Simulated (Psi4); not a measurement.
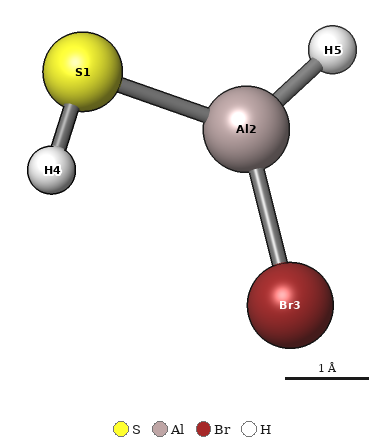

Fig. 1: The structure as given in the input (ball-and-stick view, seen at a tilt; atoms are numbered from 1 in the order of the input). Sticks mark near contacts. Bond lengths as drawn: Al–Br 2.25 Å, Al–H 1.57 Å, Al–S 2.17 Å and H–S 1.34 Å.

# Energy and gradient calculation, with input and output: AlH₂SBr (part 1 of 2)

System: AlH₂SBr, SMILES [SH][AlH][Br].
Method: B3LYP/def2-SVPD, RKS (Psi4 1.11).

The geometry comes from this level: PBE0-D4/def2-TZVP.

**The input (input.inp)**
```
memory 1600 MB

molecule {
  0 1
  S     -1.672800    -0.006500     0.297400
  Al     0.491600     0.125600     0.390900
  Br     1.687800    -0.358500    -1.456100
  H     -1.666700    -0.383200    -0.993500
  H      1.210000     0.548800     1.719900
  units angstrom
  symmetry c1
}

set globals {
  basis       def2-SVPD
  reference   rks
  scf_type    df
  basis_guess true
}

gradient("b3lyp")
```

Machine: 1 thread of Intel Xeon (Granite Rapids), 16 GiB of memory available, shared host.

Launch command:
```bash
psi4 input.inp input.out -n 1
```

**Log**
```
Psi4 1.11 release

gradient() will perform analytic gradient computation.

  //>>>>>>>>>>>>>>>>>>>>>>>>>>>>>>>>>>>//
  //    Guess SCF, def2-sv_p_ Basis    //
  //<<<<<<<<<<<<<<<<<<<<<<<<<<<<<<<<<<<//

   => Loading Basis Set <=

    Name: DEF2-SV_P_
    Role: ORBITAL
    Keyword: BASIS

         ---------------------------------------------------------
                           SCF Castup computation
         ---------------------------------------------------------
                                   SCF
                              RKS Reference
                        1 Threads,   1525 MiB Core
         ---------------------------------------------------------

  ==> Geometry <==

    Molecular point group: c1
    Full point group: C1

    Geometry (in Angstrom), charge = 0, multiplicity = 1:

       Center              X                  Y                   Z               Mass
    ------------   -----------------  -----------------  -----------------  -----------------
         S           -2.334183438776     0.171816490502     0.970264011304    31.972071174400
         AL          -0.169783438776     0.303916490502     1.063764011304    26.981538530000
         BR           1.026416561224    -0.180183509498    -0.783235988696    78.918337600000
         H           -2.328083438776    -0.204883509498    -0.320635988696     1.007825032230
         H            0.548616561224     0.727116490502     2.392764011304     1.007825032230

  Running in c1 symmetry.

  Rotational constants: A =      0.48971  B =      0.04803  C =      0.04374 [cm^-1]
  Rotational constants: A =  14681.06203  B =   1440.02812  C =   1311.39659 [MHz]
  Nuclear repulsion =  262.475033591060992

  Charge       = 0
  Multiplicity = 1
  Electrons    = 66
  Nalpha       = 33
  Nbeta        = 33

  ==> Algorithm <==

  SCF Algorithm Type is DF.
  DIIS enabled.
  MOM disabled.
  Fractional occupation disabled.
  Guess Type is SAD.
  Energy threshold   = 1.00e-08
  Density threshold  = 1.00e-08
  Integral threshold = 1.00e-12

  ==> Primary Basis <==

  Basis Set: DEF2-SV_P_
    Blend: DEF2-SV_P_
    Number of shells: 32
    Number of basis functions: 72
    Number of Cartesian functions: 77
    Spherical Harmonics?: true
    Max angular momentum: 2

  ==> DFT Potential <==

   => LibXC <=

    Version 7.1.2

   => Composite Functional: B3LYP <=

    B3LYP Hyb-GGA Exchange-Correlation Functional

    Deriv               =              1
    GGA                 =           TRUE
    Meta                =          FALSE

    Exchange Hybrid     =           TRUE
    MP2 Hybrid          =          FALSE

   => Exchange Functionals <=

    0.0800   Slater exchange
    0.7200         Becke 88

   => Exact (HF) Exchange <=

    0.2000               HF

   => Correlation Functionals <=

    0.1900   Vosko, Wilk & Nusair (VWN5_RPA)
    0.8100   Lee, Yang & Parr

   => LibXC Density Thresholds  <==

    XC_HYB_GGA_XC_B3LYP:  1.00E-15

   => Molecular Quadrature <=

    Radial Scheme          =       TREUTLER
    Pruning Scheme         =           NONE
    Nuclear Scheme         =       TREUTLER

    Blocking Scheme        =         OCTREE
    BS radius alpha        =              1
    Pruning alpha          =              1
    Radial Points          =             75
    Spherical Points       =            302
    Total Points           =         108011
    Total Blocks           =            873
    Max Points             =            256
    Max Functions          =             66
    Weights Tolerance      =       1.00E-15

   => Loading Basis Set <=

    Name: (DEF2-SV_P_ AUX)
    Role: JKFIT
    Keyword: DF_BASIS_SCF

  ==> Integral Setup <==

  DFHelper Memory: AOs need 0.024 GiB; user supplied 0.962 GiB.
  SCF_SUBTYPE=INCORE selected. In-core MEM_DF algorithm will be used.
  Using in-core AOs.

  ==> MemDFJK: Density-Fitted J/K Matrices <==

    J tasked:                   Yes
    K tasked:                   Yes
    wK tasked:                   No
    Memory [MiB]:               985
    Algorithm:                 Core
    Schwarz Cutoff:           1E-12
    Mask sparsity (%):       4.8611
    Fitting Condition:        1E-10

   => Auxiliary Basis Set <=

  Basis Set: (DEF2-SV_P_ AUX)
    Blend: DEF2-UNIVERSAL-JKFIT
    Number of shells: 148
    Number of basis functions: 558
    Number of Cartesian functions: 721
    Spherical Harmonics?: true
    Max angular momentum: 5

  Cached 100.0% of DFT collocation blocks in 0.155 [GiB].

  Minimum eigenvalue in the overlap matrix is 2.3185547213E-02.
  Reciprocal condition number of the overlap matrix is 5.9652694427E-03.
    Using symmetric orthogonalization.

  ==> Pre-Iterations <==

  SCF Guess: Superposition of Atomic Densities via on-the-fly atomic UHF (no occupation information).

   -------------------------
    Irrep   Nso     Nmo
   -------------------------
     A         72      72
   -------------------------
    Total      72      72
   -------------------------

  ==> Iterations <==

                           Total Energy        Delta E     RMS |[F,P]|

   @DF-RKS iter SAD: -3213.92313757655347   -3.21392e+03   0.00000e+00
   @DF-RKS iter   1: -3215.26771363748912   -1.34458e+00   1.94374e-02 DIIS/ADIIS
   @DF-RKS iter   2: -3215.25767981878971    1.00338e-02   1.92486e-02 DIIS/ADIIS
   @DF-RKS iter   3: -3215.62187828915967   -3.64198e-01   1.37812e-03 DIIS/ADIIS
   @DF-RKS iter   4: -3215.62905866459550   -7.18038e-03   4.60925e-04 DIIS/ADIIS
   @DF-RKS iter   5: -3215.62974356051564   -6.84896e-04   8.16541e-05 DIIS
   @DF-RKS iter   6: -3215.62976632988102   -2.27694e-05   1.37802e-05 DIIS
   @DF-RKS iter   7: -3215.62976697531940   -6.45438e-07   3.90543e-06 DIIS
   @DF-RKS iter   8: -3215.62976702828928   -5.29699e-08   5.24025e-07 DIIS
   @DF-RKS iter   9: -3215.62976702924652   -9.57243e-10   1.76746e-07 DIIS
   @DF-RKS iter  10: -3215.62976702935657   -1.10049e-10   2.41234e-08 DIIS
   @DF-RKS iter  11: -3215.62976702936203   -5.45697e-12   4.71620e-09 DIIS
  Energy and wave function converged.

  ==> Post-Iterations <==

   Electrons on quadrature grid:
      Ntotal   =   66.0000240749 ; deviation = 2.407e-05

    Orbital Energies [Eh]
    ---------------------

    Doubly Occupied:

       1A   -482.787700     2A    -88.844343     3A    -62.470195
       4A    -56.300985     5A    -56.299714     6A    -56.299426
       7A    -56.077891     8A     -8.688341     9A     -7.943227
      10A     -6.517034    11A     -6.511806    12A     -6.510846
      13A     -5.911405    14A     -5.907136    15A     -5.904004
      16A     -4.180784    17A     -2.739506    18A     -2.735671
      19A     -2.733021    20A     -2.632330    21A     -2.630994
      22A     -2.630225    23A     -2.626033    24A     -2.626030
      25A     -0.773206    26A     -0.733980    27A     -0.444358
      28A     -0.408072    29A     -0.342927    30A     -0.334752
      31A     -0.316668    32A     -0.297554    33A     -0.280266

    Virtual:

      34A     -0.050607    35A     -0.016774    36A      0.005690
      37A      0.058031    38A      0.090215    39A      0.095346
      40A      0.240564    41A      0.258084    42A      0.277802
      43A      0.332561    44A      0.353656    45A      0.373992
      46A      0.378529    47A      0.425592    48A      0.460544
      49A      0.488918    50A      0.517225    51A      0.534511
      52A      0.534654    53A      0.591487    54A      0.601039
      55A      0.648959    56A      0.668274    57A      0.683395
      58A      0.684498    59A      0.703591    60A      0.746158
      61A      0.782150    62A      0.827324    63A      0.839040
      64A      0.927362    65A      1.052954    66A      1.083480
      67A      1.142624    68A      3.403136    69A      3.405202
      70A      3.449839    71A      3.468249    72A      3.645104

    Final Occupation by Irrep:
              A
    DOCC [    33 ]
    NA   [    33 ]
    NB   [    33 ]

  @DF-RKS Final Energy: -3215.62976702936203

   => Energetics <=

    Nuclear Repulsion Energy =            262.4750335910609920
    One-Electron Energy =               -4993.9079404817312025
    Two-Electron Energy =                1625.6344443912221323
    DFT Exchange-Correlation Energy =    -109.8313045299140356
    Empirical Dispersion Energy =           0.0000000000000000
    VV10 Nonlocal Energy =                  0.0000000000000000
    Total Energy =                      -3215.6297670293620286

Computation Completed

  //>>>>>>>>>>>>>>>>>>>>>>>>>>>>>>>>>>>//
  //               B3LYP               //
  //<<<<<<<<<<<<<<<<<<<<<<<<<<<<<<<<<<<//

   => Loading Basis Set <=

    Name: DEF2-SVPD
    Role: ORBITAL
    Keyword: BASIS

         ---------------------------------------------------------
                                   SCF
                              RKS Reference
                        1 Threads,   1525 MiB Core
         ---------------------------------------------------------

  ==> Geometry <==

    Molecular point group: c1
    Full point group: C1

    Geometry (in Angstrom), charge = 0, multiplicity = 1:

       Center              X                  Y                   Z               Mass
    ------------   -----------------  -----------------  -----------------  -----------------
         S           -2.334183438776     0.171816490502     0.970264011304    31.972071174400
         AL          -0.169783438776     0.303916490502     1.063764011304    26.981538530000
         BR           1.026416561224    -0.180183509498    -0.783235988696    78.918337600000
         H           -2.328083438776    -0.204883509498    -0.320635988696     1.007825032230
         H            0.548616561224     0.727116490502     2.392764011304     1.007825032230

  Running in c1 symmetry.

  Rotational constants: A =      0.48971  B =      0.04803  C =      0.04374 [cm^-1]
  Rotational constants: A =  14681.06203  B =   1440.02812  C =   1311.39659 [MHz]
  Nuclear repulsion =  262.475033591060992

  Charge       = 0
  Multiplicity = 1
  Electrons    = 66
  Nalpha       = 33
  Nbeta        = 33

  ==> Algorithm <==

  SCF Algorithm Type is DF.
  DIIS enabled.
  MOM disabled.
  Fractional occupation disabled.
  Guess Type is SAD.
  Energy threshold   = 1.00e-08
  Density threshold  = 1.00e-08
  Integral threshold = 1.00e-12

  ==> Primary Basis <==

  Basis Set: DEF2-SVPD
    Blend: DEF2-SVPD
    Number of shells: 44
    Number of basis functions: 108
    Number of Cartesian functions: 116
    Spherical Harmonics?: true
    Max angular momentum: 2

  ==> DFT Potential <==

   => LibXC <=

    Version 7.1.2

   => Composite Functional: B3LYP <=

    B3LYP Hyb-GGA Exchange-Correlation Functional

    Deriv               =              1
    GGA                 =           TRUE
    Meta                =          FALSE

    Exchange Hybrid     =           TRUE
    MP2 Hybrid          =          FALSE

   => Exchange Functionals <=

    0.0800   Slater exchange
    0.7200         Becke 88

   => Exact (HF) Exchange <=

    0.2000               HF

   => Correlation Functionals <=

    0.1900   Vosko, Wilk & Nusair (VWN5_RPA)
    0.8100   Lee, Yang & Parr
```

The Psi4 run behind this (5 atoms in its input) took 7.2 s of wall time on one thread of Intel Xeon 6975P-C (Granite Rapids). The machine was shared with other jobs.
